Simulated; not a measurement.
# Quasiparticle gap of InSe/InSe/InSe (GaSe type multilayer), part 2 of 3

Wanted: the gap of InSe/InSe/InSe (GaSe type multilayer) with a many-body correction, and the time that it takes.

PBEsol, then G0W0 on it, plane waves, PAW. Known limits of the many-body steps: finite bands, screening cutoff and k mesh; no spin-orbit coupling in G0W0; d shells not analysed; screening cutoff under 40 eV in some runs.

So far. Step 2 (Relaxing the structure): The program's warnings for this run: band table not solved further.

### 3. The PBEsol band structure

Levels along a band path and on the mesh show where this functional puts the band edges.

This step: DFT, PBEsol, plane waves, PAW.

The cell differs from the one that the last finished run ended in (c 71.800 → 66.500 Å).

The input, input.yaml:

```yaml
crystal:
  lattice:
    - [3.9546242821, 0.0, 0.0]
    - [-1.9773121411, 3.4248050907, 0.0]
    - [0.0, 0.0, 66.5]
  atoms:
    - { symbol: In, position: [0.3333333333, 0.6666666667, 0.3980441747] }
    - { symbol: In, position: [0.3333333333, 0.6666666667, 0.3566614305] }
    - { symbol: Se, position: [0.6666666667, 0.3333333333, 0.4174935535] }
    - { symbol: Se, position: [0.6666666667, 0.3333333333, 0.3371525813] }
    - { symbol: In, position: [0.6666666667, 0.3333333333, 0.5206742294] }
    - { symbol: In, position: [0.6666666667, 0.3333333333, 0.4793257706] }
    - { symbol: Se, position: [0.3333333333, 0.6666666667, 0.540106907] }
    - { symbol: Se, position: [0.3333333333, 0.6666666667, 0.459893093] }
    - { symbol: In, position: [0.3333333333, 0.6666666667, 0.6433385695] }
    - { symbol: In, position: [0.3333333333, 0.6666666667, 0.6019558253] }
    - { symbol: Se, position: [0.6666666667, 0.3333333333, 0.6628474187] }
    - { symbol: Se, position: [0.6666666667, 0.3333333333, 0.5825064465] }
  periodic: [true, true, false]
kpoints:
  mp_grid: { grid: [6, 6, 1] }
  band_path:
    path:
      - [0, 0, 0]
      - [0.5, 0, 0]
      - [0.3333333333333, 0.3333333333333, 0]
      - [0, 0, 0]
    npoints: 10
hamiltonian:
  xc: pbesol
scf:
  occupations: { method: fermi_dirac, width: 0.02 }
  n_extra_bands: 8
output:
  eigenvalues: true
  forces: true
  stress: true
  write_density: true
  write_potential: true
  elf: true
  volumetric_format: npy
```

On the command line:

```sh
$ dft run input.yaml --threads 3 --pin off --max-ram 92160MiB --backend cuda --events-out ev --progress --plain --runs-dir out --devices 1 --max-vram 13GiB
```

Numbers of over 12 decimals in the logs are rounded to 6 here.

The log of the run:

```text
[...]
GPUs: using 1 of 1 available (devices: 1).
[...]
GPU FFT provider: cuFFT
GPU libraries: cuBLAS 13.8.2, cuFFT 12.4.0, cuSOLVER 12.3.4
Crystal: 12 atoms, lattice volume = 900.664 Å³
Basis set: ecut = 420 eV, 17827 PW (Γ), exchange–correlation on 54×54×900 points (8 copies of the dense FFT grid, shifted against one another)
Bands: 95, of which v1, the nominal top of the filled ones, is band 87 counted from 1 (86 counted from 0)
Symmetry: 12 space group operations
[...]
k-points: 7 of 36 (time reversal used)
[...]
GPU buffer pool allocated for 328050 grid points (all kernels)
[...]
SCF iter   1: F=—  HF=-65703.376983 eV  |F-HF|=—  |Δ(HF+E_count)|=         —  Δρ=2.73e-3  dr2=2.30e-1  ethr=1.77e-3  ⟨swp⟩=9.9  Hψ=3354  notcnv=0
[...]
SCF iter  10: F=-65703.331999 eV  HF=-65703.331999 eV  |F-HF|=6.26e-10  |Δ(HF+E_count)|=   2.06e-8  Δρ=1.24e-6  dr2=1.53e-8  ethr=5.75e-11  ⟨swp⟩=22.9  Hψ=6965  notcnv=0
SCF 1 converged in 10 iterations: F = -65703.331999 eV  dr2 = 1.53e-8
[...]
NSCF: frozen V_eff on 31 k-points
SCF converged after 10 iterations
Free energy (F): -65703.331999 eV
[...]
Internal energy: -65703.331999 eV  (E = F + TS)
E sigma→0 (E₀):  -65703.331999 eV
Fermi energy:    -5.037387 eV
[...]
--- Forces (eV/Å), atoms counted from 1 ---
  atom   1  In     0.00000000    -0.00000000    -0.03063741
  atom   2  In     0.00000000     0.00000000    -0.05495658
  atom   3  Se     0.00000000    -0.00000000    -0.00760726
  atom   4  Se    -0.00000000    -0.00000000    -0.06416306
  atom   5  In     0.00000000    -0.00000000    -0.01210490
  atom   6  In     0.00000000    -0.00000000     0.01210490
  atom   7  Se     0.00000000     0.00000000     0.00039682
  atom   8  Se     0.00000000     0.00000000    -0.00039682
  atom   9  In     0.00000000     0.00000000     0.05495658
  atom  10  In     0.00000000    -0.00000000     0.03063741
  atom  11  Se    -0.00000000    -0.00000000     0.06416306
  atom  12  Se     0.00000000    -0.00000000     0.00760726
  max |Σ_I F_I| component: 9.25e-18 eV/Å
--- 2D stress c σ (N/m, compression-positive) ---
        3.892363       0.000000       0.000000
        0.000000       3.892363       0.000000
        0.000000       0.000000       0.000000
  P = ½ c Tr σ = 3.8924 N/m
--- Band table (eV; the first three rows and the last of 7) ---
  k-point 0: bands = [... 83 lower, -6.2523, -6.2523, -6.1824, -5.5573, -4.5592, -3.9990, -3.4715, -3.0182, ... 4 higher]
  k-point 1: bands = [... 83 lower, -6.5157, -6.2771, -5.9014, -5.5540, -3.4121, -3.2385, -3.0105, -2.5548, ... 4 higher]
  k-point 2: bands = [... 83 lower, -6.9918, -6.5124, -6.3918, -6.3046, -3.8163, -3.5802, -3.4697, -3.2954, ... 4 higher]
  k-point 6: bands = [... 83 lower, -7.3874, -7.0318, -6.8958, -6.8273, -3.8818, -3.6114, -3.3269, -2.8355, ... 4 higher]
```

It took 13 s on 1 × NVIDIA H100 80GB HBM3 (shared by 6 runs) with 3 threads of AMD EPYC 7R13 (Zen 3), shared host; peak memory 1.4 GiB.

Reading the cycles: dr2 is the Hartree energy of the density residual (eV), the measure of convergence; HF is the Harris–Foulkes estimate of the energy, which meets the free energy F at convergence.

Numbers from this step:

```
filled bands                    : 87
gap                             : 0.9101 eV
valence top at                  : k = (0.100, 0.000, 0.000)
conduction bottom at            : Γ
least direct gap                : 0.9981 eV
cell height                     : 66.50 Å
thickness between outer atoms   : 21.66 Å
ionisation potential (top face) : 5.469 eV
electron affinity (top face)    : 4.559 eV
```

Over mesh and path the gap is 0.910 eV, from k = (0.100, 0.000, 0.000) to k = Γ. The least direct gap found is 0.998 eV, at k = Γ. On the 6×6×1 mesh alone the same run gives 0.995 eV, so that mesh misses an edge of PBEsol: 0.995 − 0.910 = +0.085 eV.

Electronic bands along the path, in eV, zero at the top of the highest nominally filled band:

| point | band 84 | band 85 | band 86 | band 87 | band 88 | band 89 | band 90 | band 91 |
| --- | --- | --- | --- | --- | --- | --- | --- | --- |
| Γ | -0.78 | -0.78 | -0.71 | -0.09 | 0.91 | 1.47 | 2.00 | 2.45 |
| M | -1.81 | -1.74 | -1.55 | -1.26 | 1.41 | 1.44 | 1.73 | 1.83 |
| K | -1.92 | -1.56 | -1.43 | -1.36 | 1.59 | 1.86 | 2.14 | 2.63 |
| Γ | -0.78 | -0.78 | -0.71 | -0.09 | 0.91 | 1.47 | 2.00 | 2.45 |

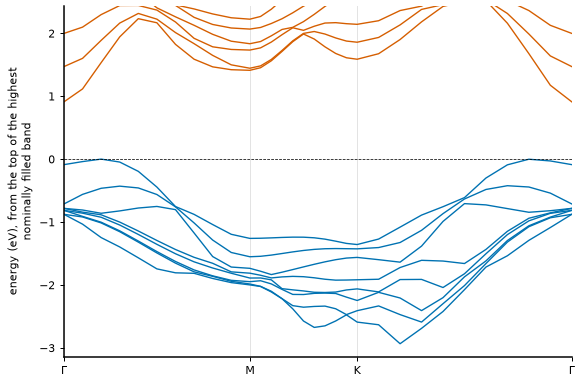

Electronic bands along the path; lines of filled and empty bands in two colours.

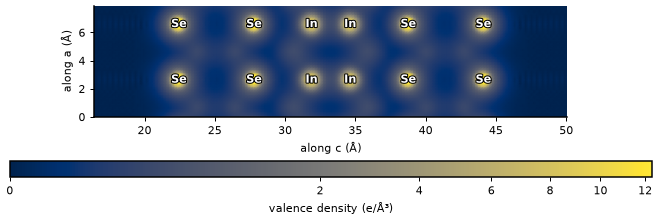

Valence density in the ca plane at fractional y = 0.333, with atoms of Se and In within 0.2 Å of it. It is the smooth field of the valence electrons, not physical close to the nuclei. The colour scale is stretched toward low values. The far vacuum is left out of the map.

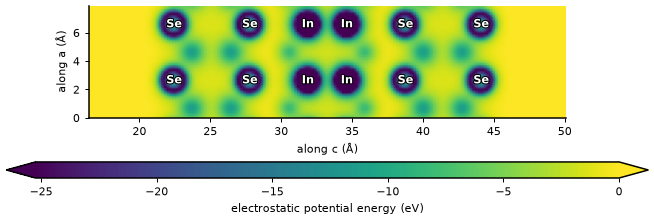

Electrostatic potential energy in the ca plane at fractional y = 0.333, with atoms of Se and In within 0.2 Å of it. With pseudopotentials it is smooth inside the atoms' cores, unlike the true potential. The far vacuum is left out of the map.

### 4. One-shot GW

G0W0 replaces the xc potential by a self-energy built once from the orbitals of the start. Levels are corrected in the window of bands that the input names, at points of the mesh.

This step: G0W0 on PBEsol, plane waves, PAW.

input.yaml, the sections that differ from step 3:

```yaml
kpoints:
  mp_grid: { grid: [6, 6, 1] }
scf:
  occupations: { method: fixed }
  convergence: { dr2_threshold: 1.0e-10 }
gw:
  n_empty_bands: 1197
  ecut_chi: 70.0
  qp_bands: [v4, c4]
  qp_kpoints: band_edges
  screening: { model: contour_deformation }
# crystal, hamiltonian: as in step 3
# output: removed
```

The log of the run:

```text
GPUs: using 1 of 1 available (devices: 1).
[...]
GPU FFT provider: cuFFT
GPU libraries: cuBLAS 13.8.2, cuFFT 12.4.0, cuSOLVER 12.3.4
Crystal: 12 atoms, lattice volume = 900.664 Å³
Basis set: ecut = 420 eV, 17827 PW (Γ)
Bands: 105, of which v1, the nominal top of the filled ones, is band 87 counted from 1 (86 counted from 0)
Symmetry: 12 space group operations
[...]
k-points: 7 of 36 (time reversal used)
[...]
GPU buffer pool allocated for 328050 grid points (all kernels)
[...]
SCF iter   1: F=—  HF=-65703.376412 eV  |F-HF|=—  |Δ(HF+E_count)|=         —  Δρ=2.72e-3  dr2=2.26e-1  ethr=1.77e-3  ⟨swp⟩=6.6  Hψ=2683  notcnv=0  defer=108
[...]
SCF iter  15: F=-65703.332120 eV  HF=-65703.332120 eV  |F-HF|=1.85e-9  |Δ(HF+E_count)|=   1.05e-9  Δρ=1.66e-8  dr2=1.64e-11  ethr=1.00e-12  ⟨swp⟩=19.4  Hψ=4004  notcnv=0
SCF 1 converged in 15 iterations: F = -65703.332120 eV  dr2 = 1.64e-11
[...]
the band table was solved once the SCF had ended and its energy, with any forces and stress, was formed, with the checks that follow a solve (3542 applications of the Hamiltonian). They found nothing against the state; the energy, forces and stress were not computed again (output.eigenvalues in the input reference)
[...]
G₀W₀ screening: q 1/7
[... further progress lines ...]
SCF converged after 15 iterations
Free energy (F): -65703.332120 eV
[...]
Internal energy: -65703.332120 eV  (E = F + TS)
E sigma→0 (E₀):  -65703.332120 eV
Fermi energy:    -5.553932 eV
[...]
--- Band table (eV; the first three rows and the last of 7) ---
  k-point 0: bands = [... 83 lower, -6.2522, -6.2522, -6.1823, -5.5572, -4.5592, -3.9989, -3.4715, -3.0181, ... 14 higher]
  k-point 1: bands = [... 83 lower, -6.5156, -6.2770, -5.9013, -5.5539, -3.4120, -3.2384, -3.0104, -2.5547, ... 14 higher]
  k-point 2: bands = [... 83 lower, -6.9917, -6.5123, -6.3917, -6.3045, -3.8162, -3.5801, -3.4696, -3.2953, ... 14 higher]
  k-point 6: bands = [... 83 lower, -7.3873, -7.0318, -6.8957, -6.8272, -3.8818, -3.6114, -3.3268, -2.8354, ... 14 higher]
  ° read free of the cell's end (the report's vacuum.weakly_bound_levels)
  °? not known for the slab's own: over its row's bound_up_to_ev there, or no deeper under its free states than its continued_xc_part_ev in size
--- G₀W₀: contour deformation, 7 samples at zero and on the imaginary axis and 2 off it, 36 q-points, 1197 empty bands' worth ---
  eigenvalues of the whole cell's RPA ε∞ on this k-mesh (on a slab, of 1 + 4πα/V) = 1.3246, 3.8187, 3.8187; static W/v taken at q = 0 is 0.356701
  bands read: the sum over 1284 bands ends inside a degenerate multiplet in 1 slot, whose members it reads at an even weight; the widest, k=0: bands 1284 to 1285 (counted from 1) at 1/2 each
  gw.qp_kpoints: band_edges: 6 of 7 stored k-points solved, in 1 pass; an edge of the gap read off the rows below is read off those points alone
    valence top: of the k-points left out ik 5 came nearest to being solved in a further pass, in band 87 (counted from 1, as in the quasiparticle table): it holds the edge there only if its correction is more favourable than any solved in that band by at least 0.969 eV; those differ by 0.238 eV
    conduction bottom: of the k-points left out ik 5 came nearest to being solved in a further pass, in band 88 (counted from 1, as in the quasiparticle table): it holds the edge there only if its correction is more favourable than any solved in that band by at least 0.994 eV; those differ by 0.350 eV
  `?` marks the rows in doubt; gw_qp.tsv's column doubts and the gw_qp event give each row's grounds
    ik  band        ε_KS         Σx   Σc(E_QP)       V_xc       Z   E_QP_lin       E_QP  E_QP is
     0    84     -6.2522   -18.1651     1.7587   -16.0232  0.7506    -6.6387    -6.6354  root
     0    85     -6.2522   -18.1651     1.7587   -16.0232  0.7506    -6.6387    -6.6354  root
     0    86     -6.1823   -15.3570     1.1510   -13.8156  0.7433    -6.5764    -6.5726  root ?
     0    87     -5.5572   -15.2913     0.8395   -14.2413  0.7585    -5.7684    -5.7676  root
     0    88     -4.5592   -10.7307    -2.8796   -14.0119  0.7801    -4.1554    -4.1576  root
     0    89     -3.9989   -10.6735    -2.9236   -14.1217  0.7691    -3.4819    -3.4744  root
     0    90     -3.4715   -10.4618    -3.2461   -14.2837  0.7659    -2.8986    -2.8958  root
     0    91     -3.0181    -8.5710    -3.6774   -12.8447  0.7783    -2.4213    -2.4217  root
     1    84     -6.5156   -17.9766     1.8255   -15.7449  0.7487    -6.9257    -6.9218  root
     1    85     -6.2770   -15.7170     1.4614   -13.8016  0.7463    -6.7390    -6.7309  root
     1    86     -5.9013   -16.1100     1.3395   -14.3565  0.7494    -6.3205    -6.3153  root
     1    87     -5.5539   -16.3703     1.1959   -14.8318  0.7568    -5.8986    -5.8964  root
     1    88     -3.4120   -11.0444    -3.2760   -14.9006  0.7688    -2.8253    -2.8319  root
     1    89     -3.2384   -10.7633    -3.3521   -14.7184  0.7631    -2.6244    -2.6354  root
     1    90     -3.0104   -10.7982    -3.4982   -14.9137  0.7626    -2.3790    -2.3930  root
     1    91     -2.5547    -7.6796    -3.7965   -11.9732  0.7774    -2.0492    -2.0576  root
     2    84     -6.9917   -17.6848     1.9664   -15.2739  0.7435    -7.4412    -7.4362  root
     2    85     -6.5123   -15.5934     1.4141   -13.7365  0.7479    -6.9604    -6.9550  root
     2    86     -6.3917   -15.7210     1.3955   -13.8693  0.7466    -6.8535    -6.8479  root
     2    87     -6.3045   -15.7884     1.3632   -13.9911  0.7516    -6.7432    -6.7386  root
     2    88     -3.8162    -7.3998    -3.3655   -11.1308  0.7838    -3.4483    -3.4508  root
     2    89     -3.5801    -8.4821    -3.4017   -12.3361  0.7760    -3.1230    -3.1279  root
     2    90     -3.4696    -9.1791    -3.4396   -13.1236  0.7729    -2.9580    -2.9646  root
     2    91     -3.2953    -9.4047    -3.4913   -13.4501  0.7670    -2.7311    -2.7413  root
     3    84     -7.2825   -17.4513     2.0511   -14.9265  0.7366    -7.7634    -7.7561  root
     3    85     -7.2053   -17.5671     2.0305   -15.0775  0.7411    -7.6703    -7.6644  root
     3    86     -7.0213   -15.2126     1.5012   -13.2193  0.7404    -7.5225    -7.5134  root
     3    87     -6.7296   -15.1993     1.3445   -13.4064  0.7528    -7.1830    -7.1779  root
     3    88     -4.0578    -8.0633    -3.1572   -11.5551  0.7806    -3.7212    -3.7232  root
     3    89     -4.0246    -9.4003    -3.3547   -13.2397  0.7813    -3.5359    -3.5399  root
     3    90     -3.7360    -8.3581    -3.2122   -11.9598  0.7719    -3.3423    -3.3465  root
     3    91     -3.6351    -9.5771    -3.4345   -13.5431  0.7725    -3.0909    -3.1036  root
     4    84     -7.1292   -16.9742     2.0052   -14.5007  0.7472    -7.6074    -7.5974  root
     4    85     -6.1769   -15.8377     1.3699   -14.0284  0.7504    -6.6214    -6.6163  root
     4    86     -6.1032   -16.1473     1.4005   -14.3119  0.7486    -6.5433    -6.5380  root
     4    87     -6.0812   -16.2508     1.3906   -14.4544  0.7525    -6.4907    -6.4869  root
     4    88     -2.9642   -10.5691    -3.6083   -14.7928  0.7639    -2.3397    -2.3488  root
     4    89     -2.8671    -9.1448    -3.5920   -13.2620  0.7657    -2.3357    -2.3419  root
     4    90     -2.7384    -9.3534    -3.5955   -13.4933  0.7607    -2.1865    -2.1941  root
     4    91     -2.7075    -9.9940    -3.6352   -14.2273  0.7582    -2.0982    -2.1094  root
     6    84     -7.3873   -16.9136     2.2562   -14.1478  0.7111    -7.9001    -7.8969  root
     6    85     -7.0318   -15.2094     1.4248   -13.2894  0.7488    -7.5352    -7.5270  root
     6    86     -6.8957   -15.7741     1.5372   -13.7704  0.7474    -7.3684    -7.3621  root
     6    87     -6.8272   -15.8400     1.5199   -13.8719  0.7519    -7.2803    -7.2754  root
     6    88     -3.8818    -6.8203    -3.2111   -10.2970  0.7825    -3.6150    -3.6163  root
     6    89     -3.6114    -7.0845    -3.2357   -10.6265  0.7748    -3.3028    -3.3051  root
     6    90     -3.3268    -7.4822    -3.3097   -11.1125  0.7711    -3.0034    -3.0063  root
     6    91     -2.8354    -9.7659    -3.7072   -14.0733  0.7664    -2.2250    -2.2351  root
```

Run time: 3.9 min. Hardware: 1 × NVIDIA H100 80GB HBM3 (shared by 6 runs) with 3 threads; peak memory 6.4 GiB; 5.9 min of CPU time.

This step gave:

| Quantity | Value |
| --- | --- |
| bands summed | 1284 |
| plane waves in the screening matrix | 1237 |
| q-points in the mesh | 36 |
| G0W0 gap over the corrected points | 1.610 eV |
| k of the valence top | 0, 0, 0 |
| k of the conduction bottom | 0, 0, 0 |
| starting gap on the mesh | 0.9948 eV |
| Z at the valence top | 0.7585 |
| Z at the conduction bottom | 0.7801 |
| least direct G0W0 gap over the corrected points | 1.610 eV |

Over 6 of 7 irreducible mesh points the G0W0 gap is 1.610 eV, direct, at k = Γ. The PBEsol gap of this run on the mesh is 0.995 eV. Other states bound it: the two that bound the G0W0 gap lie 0.998 eV apart in PBEsol, so state for state the correction is 1.610 − 0.998 = +0.612 eV, while gap against gap it is 1.610 − 0.995 = +0.615 eV. The program marks 1 of the 48 corrected levels as in doubt (Σc rises), neither edge state among them.

Labels follow the order of the start: v1 is the top filled band, c1 the lowest empty one; levels that stay degenerate share a row, the window can cut a multiplet, doubted levels are not marked in this list, bands outside the window were not corrected, and the list may be a part of the corrected levels. The levels before and after the correction (eV, zero at the valence-band top of each column):

|  | conduction bottom | valence top |
| --- | --- | --- |
| Kohn-Sham | 0.99 | 0.00 |
| G0W0 | 1.61 | 0.00 |

|  | level | occupation | energy (eV) |
| --- | --- | --- | --- |
| Kohn-Sham | Γ v4-v3 | 2 | -0.698 |
| Kohn-Sham | Γ v2 | 2 | -0.628 |
| Kohn-Sham | Γ v1 | 2 | -0.003 |
| Kohn-Sham | Γ c1 | 0 | 0.995 |
| Kohn-Sham | Γ c2 | 0 | 1.555 |
| Kohn-Sham | Γ c3 | 0 | 2.082 |
| Kohn-Sham | Γ c4 | 0 | 2.536 |
| G0W0 | Γ v4-v3 | 2 | -0.868 |
| G0W0 | Γ v2 | 2 | -0.805 |
| G0W0 | Γ v1 | 2 | 0.000 |
| G0W0 | Γ c1 | 0 | 1.610 |
| G0W0 | Γ c2 | 0 | 2.293 |
| G0W0 | Γ c3 | 0 | 2.872 |
| G0W0 | Γ c4 | 0 | 3.346 |

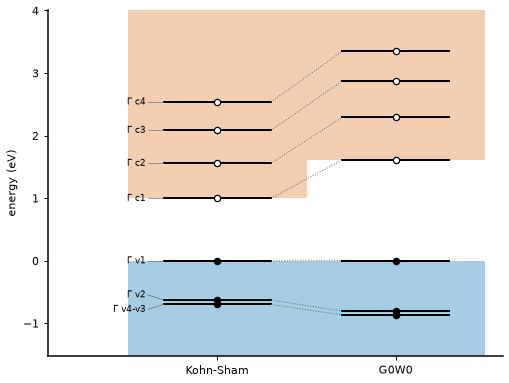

Levels before and after the correction. Shaded: valence and conduction bands. Filled marks are occupied levels, open marks empty ones.

The parts of the quasiparticle energy for the two states that bound the G0W0 gap, in eV on the run's own scale (QP = start + Σx + Σc − Vxc, with Σc at the quasiparticle energy):

| edge | k | band | start | Σx | Σc | Vxc | Z | QP |
| --- | --- | --- | --- | --- | --- | --- | --- | --- |
| valence top | Γ | 87 | −5.557 | −15.291 | 0.840 | −14.241 | 0.758 | −5.768 |
| conduction bottom | Γ | 88 | −4.559 | −10.731 | −2.880 | −14.012 | 0.780 | −4.158 |

[end of part 2 of 3]

[Paths, hosts, dates, memory and timing lines, banners, echoed tables and standing remarks are left out of the program output.]

[Logs are printed without paths, hosts, clocks, repeated set-up lines and the standing remarks that a program may print on its own settings, such as how far it seeks lower states.]

[Runs of the session that timed out or met a known fault of the program may be left out.]

[Cells called generated may have been cut or substituted from an entry of the Crystallography Open Database or the Materials Project.]

[Hosts, paths, dates, database ids (printed as entryN), source tags and the programs' standing remarks are cut or masked in the printed files.]
